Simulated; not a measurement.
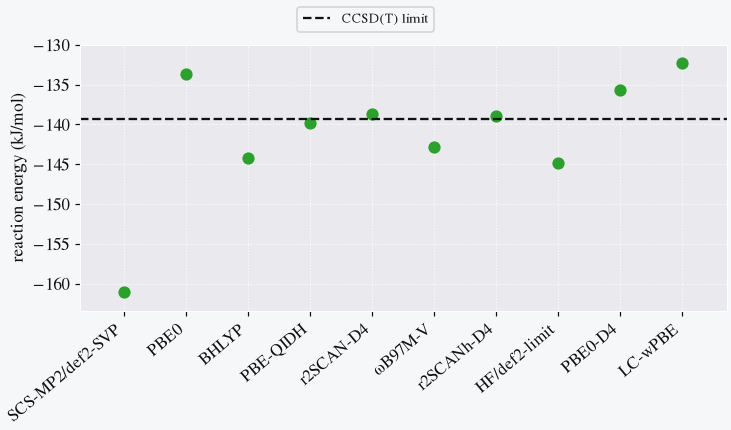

Electronic reaction energy of CH₆BFSi (B[SiH2]CF) + Si₂NH₄Cl (Cl[SiH]1N[SiH2]1) → BSi₂NH₅Cl (BN1[SiH2][SiH]1Cl) + CH₅FSi (FC[SiH3]) (SMILES in brackets) at several levels (functionals in def2-TZVPP unless a basis is named), isolated molecules at PBE0-D4 triple-zeta geometries, minima by their frequencies, no zero-point or thermal terms. The line is frozen-core CCSD(T) at the basis limit (MP2 extrapolated from triple and quadruple zeta, plus CCSD(T) less MP2 in a smaller set). PBE-QIDH holds a correlation term that converges slowly with the basis, so part of the distance to the limit is basis error. No dispersion term is added to PBE0, BHLYP, PBE-QIDH and LC-wPBE. The distance of SCS-MP2/def2-SVP to the limit includes basis error.

What do zero-point energy and temperature add?

Zero-point change −0.7 kJ/mol; at 298.15 K and 1 bar the CCSD(T) limit plus thermal terms gives an enthalpy of reaction of −141.4 and a free energy of −136.2 kJ/mol (harmonic PBE0-D4 modes, ideal gas).

Give the values.

```
           level  kJ/mol  less CCSD(T) limit
SCS-MP2/def2-SVP  −161.1               −21.7
            PBE0  −133.7                 5.7
           BHLYP  −144.3                −4.9
        PBE-QIDH  −139.8                −0.4
       r2SCAN-D4  −138.7                 0.7
         ωB97M-V  −142.8                −3.4
      r2SCANh-D4  −138.9                 0.5
   HF/def2-limit  −144.9                −5.5
         PBE0-D4  −135.7                 3.7
         LC-wPBE  −132.3                 7.1
   CCSD(T) limit  −139.4                 0.0
```

Known limits of this run: one conformer of each flexible molecule.
